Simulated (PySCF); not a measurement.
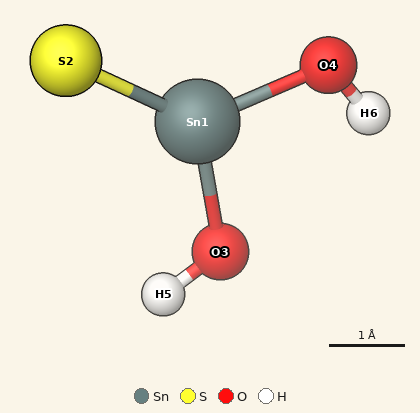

The structure as given in the input (ball-and-stick view, seen at a tilt; atoms are numbered from 1 in the order of the input). Sticks mark near contacts.

**Single-point calculation of SnH$_{2}$SO$_{2}$ (part 1 of 2)**

System: SnH$_{2}$SO$_{2}$.
Method: RHF/def2-svp, casci (PySCF 2.14.0).

Some settings of this run were made unusual or wrong on purpose. Figures and captions count atoms from 1; the log counts them from 0 in places.

## The input
```python
from pyscf import gto, scf, mcscf

mol = gto.M(
    atom='Sn 0.0531 0.1282 0; S -0.9411 -1.8478 0; O 1.9648 0.6161 0; O -0.6586 1.9541 0; H 2.5407 -0.1595 0; H 0.0728 2.588 0',
    basis='def2-svp',
    ecp={'Sn': 'def2-svp'},
    charge=0,
    spin=0,
    symmetry=True,
    verbose=4,
)
mf = scf.RHF(mol)
mf.damp = 0.95
mf.diis_start_cycle = 8
mf.kernel()
mc = mcscf.CASCI(mf, 6, 6)
mc.kernel()
mc.analyze()
mf.dip_moment()
print('orbital energies (hartree):', mf.mo_energy[..., max(0, mol.nelec[1]-3):mol.nelec[0]+3].round(4))
```

Hardware: 1 CPU thread, shared host.

Launched with:
```bash
OMP_NUM_THREADS=1 python input.py
```

## Log
```
PySCF version 2.14.0

[INPUT] verbose = 4
[INPUT] num. atoms = 6
[INPUT] num. electrons = 56
[INPUT] charge = 0
[INPUT] spin (= nelec alpha-beta = 2S) = 0
[INPUT] symmetry True subgroup None
[INPUT] Mole.unit = angstrom
[INPUT] Symbol           X                Y                Z      unit          X                Y                Z       unit  Magmom
[INPUT]  1 Sn     0.053100000000   0.128200000000   0.000000000000 AA    0.100344457214   0.242262889169   0.000000000000 Bohr   0.0
[INPUT]  2 S     -0.941100000000  -1.847800000000   0.000000000000 AA   -1.778421255828  -3.491835932971   0.000000000000 Bohr   0.0
[INPUT]  3 O      1.964800000000   0.616100000000   0.000000000000 AA    3.712933889545   1.164260265345   0.000000000000 Bohr   0.0
[INPUT]  4 O     -0.658600000000   1.954100000000   0.000000000000 AA   -1.244573625639   3.692713820013   0.000000000000 Bohr   0.0
[INPUT]  5 H      2.540700000000  -0.159500000000   0.000000000000 AA    4.801227164682  -0.301411316868   0.000000000000 Bohr   0.0
[INPUT]  6 H      0.072800000000   2.588000000000   0.000000000000 AA    0.137572061868   4.890611210374   0.000000000000 Bohr   0.0

nuclear repulsion = 250.968392149783
point group symmetry = Cs
symmetry origin: [ 0.0148591  -0.00370521  0.        ]
symmetry axis x: [ 0.89346335 -0.44913611  0.        ]
symmetry axis y: [0.44913611 0.89346335 0.        ]
symmetry axis z: [0. 0. 1.]
num. orbitals of irrep A' = 59
num. orbitals of irrep A" = 23
number of shells = 36
number of NR pGTOs = 159
number of NR cGTOs = 82
basis = def2-svp
ecp = {'Sn': 'def2-svp'}

******** <class 'pyscf.scf.hf_symm.SymAdaptedRHF'> ********
method = SymAdaptedRHF
initial guess = minao
damping factor = 0.95
level_shift factor = 0
DIIS = <class 'pyscf.scf.diis.CDIIS'>
diis_start_cycle = 8
diis_space = 8
diis_damp = 0
SCF conv_tol = 1e-09
SCF conv_tol_grad = None
SCF max_cycles = 50
direct_scf = True
direct_scf_tol = 1e-13
Freeze 0 electrons in irreps []
    56 free electrons in irreps A' A"
Set gradient conv threshold to 3.16228e-05
Initial guess from minao.
init E= -738.029173961496
HOMO (A') = -0.698012527292178  LUMO (A') = -0.603032654169496  gap/eV = 2.58453
cycle= 1 E= -760.624536998992  delta_E= -22.6  |g|=  1.9  |ddm|= 6.56
HOMO (A') = -0.683667056247039  LUMO (A') = -0.565518503536069  gap/eV = 3.21499
cycle= 2 E= -760.830442278336  delta_E= -0.206  |g|=  1.7  |ddm|= 0.363
HOMO (A') = -0.669484630569308  LUMO (A') = -0.529903700856295  gap/eV = 3.79819
cycle= 3 E= -760.971113517946  delta_E= -0.141  |g|= 1.54  |ddm|= 0.29
HOMO (A') = -0.655478763757479  LUMO (A') = -0.496166431049197  gap/eV = 4.33511
cycle= 4 E= -761.072415645844  delta_E= -0.101  |g|= 1.42  |ddm|= 0.24
HOMO (A') = -0.641721602276263  LUMO (A') = -0.464262041286929  gap/eV = 4.82892
cycle= 5 E= -761.148640600293  delta_E= -0.0762  |g|= 1.31  |ddm|= 0.203
HOMO (A') = -0.62828554713689  LUMO (A') = -0.434131087428931  gap/eV = 5.28321
cycle= 6 E= -761.208024705901  delta_E= -0.0594  |g|= 1.22  |ddm|= 0.176
HOMO (A') = -0.615228524150183  LUMO (A') = -0.405705262183787  gap/eV = 5.70142
cycle= 7 E= -761.255558199911  delta_E= -0.0475  |g|= 1.13  |ddm|= 0.154
HOMO (A") = -0.359294104518161  LUMO (A') = 0.103631808506712  gap/eV = 12.59686
cycle= 8 E= -761.487790779935  delta_E= -0.232  |g|= 0.493  |ddm|= 2.21
HOMO (A') = -0.324695992906008  LUMO (A") = 0.0122710319255797  gap/eV = 9.16934
cycle= 9 E= -761.520919305328  delta_E= -0.0331  |g|= 0.257  |ddm|= 0.922
HOMO (A") = -0.370835641348078  LUMO (A') = 0.0400609754160399  gap/eV = 11.18107
cycle= 10 E= -761.5400982834  delta_E= -0.0192  |g|= 0.0325  |ddm|= 0.396
HOMO (A') = -0.360988471715466  LUMO (A") = 0.0419635623951651  gap/eV = 10.96488
cycle= 11 E= -761.540464287334  delta_E= -0.000366  |g|= 0.00839  |ddm|= 0.0484
HOMO (A') = -0.36198100238294  LUMO (A") = 0.041357579308281  gap/eV = 10.97540
cycle= 12 E= -761.540500268628  delta_E= -3.6e-05  |g|= 0.00364  |ddm|= 0.0167
HOMO (A') = -0.362247663689487  LUMO (A") = 0.0413657507464436  gap/eV = 10.98288
cycle= 13 E= -761.540505640167  delta_E= -5.37e-06  |g|= 0.00111  |ddm|= 0.00497
HOMO (A') = -0.362158912960922  LUMO (A") = 0.0414004098101026  gap/eV = 10.98141
cycle= 14 E= -761.540506882346  delta_E= -1.24e-06  |g|= 0.000375  |ddm|= 0.0031
HOMO (A') = -0.362219126470137  LUMO (A") = 0.0413628889987123  gap/eV = 10.98203
cycle= 15 E= -761.540507090203  delta_E= -2.08e-07  |g|= 0.000131  |ddm|= 0.00154
HOMO (A') = -0.362217551763273  LUMO (A") = 0.0413653564851  gap/eV = 10.98205
cycle= 16 E= -761.540507111703  delta_E= -2.15e-08  |g|= 6.27e-05  |ddm|= 0.000473
HOMO (A') = -0.362214220237057  LUMO (A") = 0.0413673755922082  gap/eV = 10.98201
cycle= 17 E= -761.540507115742  delta_E= -4.04e-09  |g|= 2.65e-05  |ddm|= 0.000196
HOMO (A') = -0.362213637463597  LUMO (A") = 0.0413662564394794  gap/eV = 10.98197
cycle= 18 E= -761.540507116767  delta_E= -1.03e-09  |g|= 6.45e-06  |ddm|= 0.000132
HOMO (A') = -0.362212740753016  LUMO (A") = 0.0413666101542036  gap/eV = 10.98195
cycle= 19 E= -761.54050711684  delta_E= -7.23e-11  |g|= 1.7e-06  |ddm|= 3.33e-05
```

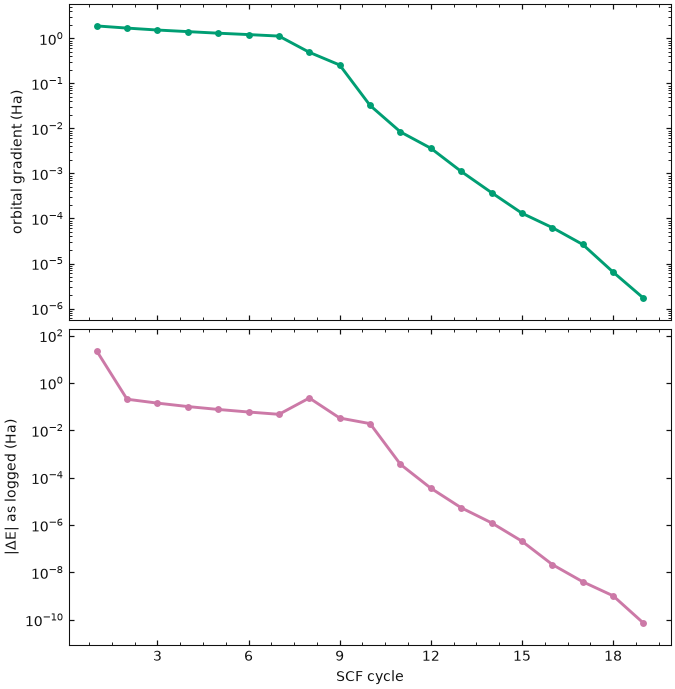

Convergence of the self-consistent field: orbital gradient and size of the energy change against the SCF cycle. The residual falls at every step.

```
HOMO (A') = -0.362212605916639  LUMO (A") = 0.0413666432269917  gap/eV = 10.98195
Extra cycle  E= -761.540507116838  delta_E= 1.59e-12  |g|= 9.21e-07  |ddm|= 4.15e-06
converged SCF energy = -761.540507116838
Symmetries of active orbitals: A' A" A' A" A' A'
Active space CI wfn symmetry = A'

******** <class 'pyscf.mcscf.casci_symm.SymAdaptedCASCI'> ********
CAS (3e+3e, 6o), ncore = 25, nvir = 51
natorb = False
canonicalization = True
sorting_mo_energy = False
******** <class 'pyscf.fci.direct_spin1_symm.FCISolver'> ********
max. cycles = 200
conv_tol = 1e-08
davidson only = False
linear dependence = 1e-12
level shift = 0.001
max iter space = 12
nroots = 1
pspace_size = 400
spin = None
Input CI wfn symmetry = A'
Density matrix diagonal elements [1.98014822 1.97299802 1.98881859 0.0272055  0.01956028 0.01126939]
CASCI converged
CASCI E = -761.558513601194  E(CI) = -7.52403730526817  S^2 = 0.0000000
Natural occ [1.9891126  1.97519544 1.98014621 0.02500808 0.01958679 0.01095088]
Natural orbital (expansion on meta-Lowdin AOs) in CAS space
               #1        #2        #3        #4        #5
0 Sn 4s         -0.00012   0.00000   0.00912  -0.00000   0.01929
0 Sn 5s          0.00219  -0.00000  -0.29975   0.00000  -0.63932
0 Sn 6s         -0.00315   0.00000   0.04292   0.00000  -0.19052
0 Sn 7s          0.00146  -0.00000   0.01197   0.00000   0.17342
0 Sn 4px         0.00000   0.01295  -0.00000   0.02982  -0.00000
0 Sn 4py         0.02103  -0.00000  -0.00859   0.00000   0.00591
0 Sn 4pz         0.00995   0.00000   0.01141  -0.00000  -0.01259
0 Sn 5px         0.00000   0.07376   0.00000   0.16011  -0.00000
0 Sn 5py         0.00372  -0.00000   0.01262   0.00000  -0.00316
0 Sn 5pz         0.00157   0.00000  -0.02272  -0.00000   0.00440
0 Sn 6px        -0.00000  -0.06156  -0.00000  -0.08558   0.00000
0 Sn 6py         0.11550  -0.00000  -0.08837   0.00000  -0.00749
0 Sn 6pz        -0.05307   0.00000  -0.12202  -0.00000   0.03717
0 Sn 7px        -0.00000   0.25323  -0.00000   0.90768   0.00000
0 Sn 7py         0.00342   0.00000   0.06510   0.00000  -0.00557
0 Sn 7pz         0.00313   0.00000  -0.10991  -0.00000   0.00415
0 Sn 4dxy        0.00000   0.12988   0.00000  -0.01184  -0.00000
0 Sn 4dyz        0.00045   0.00000   0.02350  -0.00000   0.17583
0 Sn 4dz^2       0.00000  -0.06413   0.00000   0.00930  -0.00000
0 Sn 4dxz       -0.13592  -0.00000  -0.03487   0.00000   0.05790
0 Sn 4dx2-y2     0.00425  -0.00000  -0.01351  -0.00000   0.00271
0 Sn 5dxy       -0.00000   0.05150   0.00000   0.01470   0.00000
0 Sn 5dyz        0.00015   0.00000  -0.00632   0.00000   0.06830
0 Sn 5dz^2      -0.00000   0.02385  -0.00000   0.00049  -0.00000
0 Sn 5dxz        0.04915   0.00000  -0.00457  -0.00000  -0.00483
0 Sn 5dx2-y2    -0.05555  -0.00000   0.00313   0.00000  -0.01091
1 S 1s           0.00013  -0.00000   0.00017   0.00000  -0.00041
1 S 2s          -0.00102   0.00000   0.00139   0.00000   0.00222
1 S 3s          -0.00537   0.00000  -0.23412  -0.00000  -0.12340
1 S 4s           0.00337   0.00000   0.02850   0.00000  -0.02199
1 S 2px          0.00595  -0.00000   0.00259  -0.00000  -0.00156
1 S 2py         -0.00245  -0.00000   0.00528   0.00000  -0.00280
1 S 2pz          0.00000   0.00662   0.00000  -0.00131  -0.00000
1 S 3px          0.86001   0.00000   0.32215   0.00000  -0.21848
1 S 3py         -0.43419  -0.00000   0.68312   0.00000  -0.44379
1 S 3pz          0.00000   0.93622  -0.00000  -0.29873   0.00000
1 S 4px          0.03892   0.00000   0.01009   0.00000  -0.02903
1 S 4py         -0.01812   0.00000   0.02920   0.00000  -0.05487
1 S 4pz          0.00000   0.05599  -0.00000   0.06929  -0.00000
1 S 3dxy         0.03077   0.00000   0.05579   0.00000  -0.01274
1 S 3dyz        -0.00000   0.05762  -0.00000   0.07090   0.00000
1 S 3dz^2       -0.00041  -0.00000  -0.03977   0.00000   0.01116
1 S 3dxz        -0.00000   0.02999   0.00000   0.03577  -0.00000
1 S 3dx2-y2      0.04342  -0.00000  -0.04626   0.00000   0.00644
2 O 1s          -0.00087   0.00000  -0.00040   0.00000   0.00026
2 O 2s          -0.00414   0.00000   0.00292  -0.00000  -0.15303
2 O 3s           0.00337   0.00000  -0.03549  -0.00000  -0.05644
2 O 2px          0.09286   0.00000   0.29132   0.00000   0.19103
2 O 2py          0.07743  -0.00000   0.24652   0.00000   0.12084
2 O 2pz         -0.00000  -0.09382  -0.00000  -0.11774  -0.00000
2 O 3px         -0.01104   0.00000   0.05488  -0.00000   0.03679
2 O 3py          0.00076  -0.00000   0.00280   0.00000   0.02787
2 O 3pz          0.00000   0.01202   0.00000   0.07756   0.00000
2 O 3dxy         0.00137  -0.00000  -0.00760   0.00000  -0.00334
2 O 3dyz         0.00000   0.00010  -0.00000  -0.00304  -0.00000
2 O 3dz^2        0.00177  -0.00000   0.00746   0.00000   0.00691
2 O 3dxz         0.00000  -0.00329   0.00000  -0.02039  -0.00000
2 O 3dx2-y2      0.00057  -0.00000  -0.00468  -0.00000   0.00134
3 O 1s           0.00070  -0.00000   0.00021   0.00000  -0.00047
3 O 2s           0.01547  -0.00000  -0.05243   0.00000  -0.14660
3 O 3s          -0.00468  -0.00000  -0.04202   0.00000  -0.04888
3 O 2px          0.03334  -0.00000  -0.11491   0.00000  -0.15187
3 O 2py         -0.08260   0.00000   0.24240  -0.00000   0.19105
3 O 2pz          0.00000  -0.09577   0.00000  -0.11975  -0.00000
3 O 3px          0.00987  -0.00000  -0.03292   0.00000  -0.03062
3 O 3py          0.01409  -0.00000   0.03523   0.00000   0.02885
3 O 3pz          0.00000   0.01188   0.00000   0.07652  -0.00000
3 O 3dxy        -0.00358  -0.00000   0.01797   0.00000   0.00088
3 O 3dyz         0.00000  -0.00364   0.00000  -0.01955  -0.00000
3 O 3dz^2       -0.00070   0.00000   0.00365  -0.00000   0.00740
3 O 3dxz        -0.00000  -0.00175   0.00000   0.00424   0.00000
3 O 3dx2-y2      0.00226  -0.00000   0.00097  -0.00000  -0.00219
4 H 1s           0.03481  -0.00000  -0.01353   0.00000   0.14755
4 H 2s           0.02443  -0.00000  -0.00451  -0.00000   0.06132
4 H 2px         -0.00125   0.00000   0.00826  -0.00000   0.00813
4 H 2py          0.00326  -0.00000   0.00080   0.00000   0.00240
4 H 2pz          0.00000  -0.00532   0.00000  -0.01726   0.00000
5 H 1s          -0.03481   0.00000   0.03932  -0.00000   0.15424
5 H 2s           0.00117   0.00000  -0.03476  -0.00000   0.06695
5 H 2px          0.00615  -0.00000  -0.00617   0.00000  -0.00419
5 H 2py         -0.00106  -0.00000   0.00443   0.00000   0.00921
5 H 2pz         -0.00000  -0.00691  -0.00000  -0.01676   0.00000
               #6
0 Sn 4s         -0.00114
0 Sn 5s          0.01530
0 Sn 6s         -0.01827
0 Sn 7s          0.00925
0 Sn 4px         0.00000
0 Sn 4py         0.07471
0 Sn 4pz         0.03887
0 Sn 5px        -0.00000
0 Sn 5py         0.03418
0 Sn 5pz         0.01757
0 Sn 6px         0.00000
0 Sn 6py         0.65425
0 Sn 6pz        -0.32863
0 Sn 7px         0.00000
0 Sn 7py         0.15081
0 Sn 7pz         0.10242
0 Sn 4dxy        0.00000
0 Sn 4dyz       -0.00377
0 Sn 4dz^2       0.00000
0 Sn 4dxz       -0.08239
0 Sn 4dx2-y2     0.00178
0 Sn 5dxy        0.00000
0 Sn 5dyz        0.00177
0 Sn 5dz^2      -0.00000
0 Sn 5dxz        0.12496
0 Sn 5dx2-y2    -0.13665
1 S 1s           0.00006
1 S 2s          -0.00068
1 S 3s           0.00055
1 S 4s           0.01360
1 S 2px          0.00002
1 S 2py          0.00040
1 S 2pz          0.00000
1 S 3px         -0.15973
1 S 3py          0.09124
1 S 3pz         -0.00000
1 S 4px          0.08676
1 S 4py         -0.03417
1 S 4pz          0.00000
1 S 3dxy         0.05874
1 S 3dyz         0.00000
1 S 3dz^2       -0.00024
1 S 3dxz        -0.00000
1 S 3dx2-y2      0.08003
2 O 1s          -0.00002
2 O 2s          -0.10096
2 O 3s           0.00752
2 O 2px         -0.00296
2 O 2py          0.16726
2 O 2pz         -0.00000
2 O 3px         -0.09188
2 O 3py         -0.00440
2 O 3pz         -0.00000
2 O 3dxy         0.03781
2 O 3dyz         0.00000
2 O 3dz^2        0.01339
2 O 3dxz         0.00000
2 O 3dx2-y2      0.00978
3 O 1s          -0.00010
3 O 2s           0.09664
3 O 3s          -0.03818
3 O 2px          0.06478
3 O 2py         -0.00712
3 O 2pz          0.00000
3 O 3px          0.08458
3 O 3py          0.10809
3 O 3pz         -0.00000
3 O 3dxy         0.00054
3 O 3dyz        -0.00000
3 O 3dz^2       -0.00464
3 O 3dxz         0.00000
3 O 3dx2-y2      0.01974
4 H 1s           0.30943
4 H 2s           0.30846
4 H 2px         -0.01573
4 H 2py         -0.00336
4 H 2pz         -0.00000
5 H 1s          -0.20853
5 H 2s          -0.09870
5 H 2px          0.02647
5 H 2py         -0.00692
5 H 2pz         -0.00000
<mo_coeff-mcscf|mo_coeff-hf>  1      1        1.00000000
<mo_coeff-mcscf|mo_coeff-hf>  2      2        0.99999997
<mo_coeff-mcscf|mo_coeff-hf>  3      3        0.99999997
<mo_coeff-mcscf|mo_coeff-hf>  4      4        0.99999982
<mo_coeff-mcscf|mo_coeff-hf>  5      5        0.99999889
<mo_coeff-mcscf|mo_coeff-hf>  6      6        1.00000000
<mo_coeff-mcscf|mo_coeff-hf>  7      7        0.99999906
<mo_coeff-mcscf|mo_coeff-hf>  8      8        0.99999948
<mo_coeff-mcscf|mo_coeff-hf>  9      9        0.99999984
<mo_coeff-mcscf|mo_coeff-hf>  10     10       0.99776018
```

Cost: the PySCF run behind this (6 atoms in its input) took 3.5 s of wall time on one thread of Arm Neoverse N1. The machine was shared, so the time is rough.
